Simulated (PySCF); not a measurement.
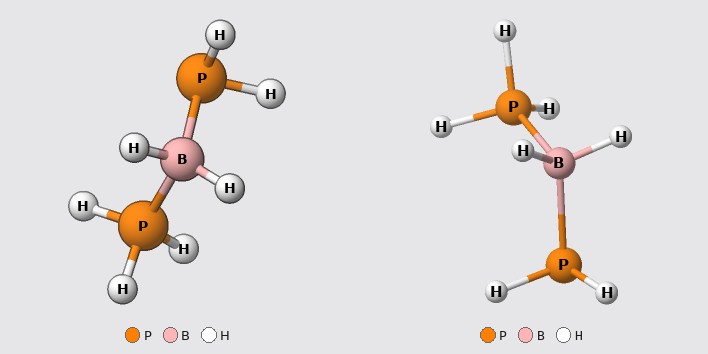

The same structure drawn twice, from different directions.

The geometry was computed by an optimisation with PBE0-D3(BJ)/def2-SVP. No frequency run is at hand to confirm it as a minimum.

Identify the structure.

It has 10 atoms: 1 boron, 7 hydrogen and 2 phosphorus (BH7P2). As SMILES it reads `P[BH2-][PH3+]`. It has no ring. Among its groups: B–H bond. The point group is C1. Coordination: 1 P trigonal pyramidal; 1 B tetrahedral; 1 P tetrahedral.

Cost: the PBE0-D3(BJ)/def2-SVP geometry optimisation behind this (10 atoms in its input) took 16 s of wall time on one thread of Arm Neoverse V1, with a peak memory of 0.37 GiB. The host was shared with other jobs.
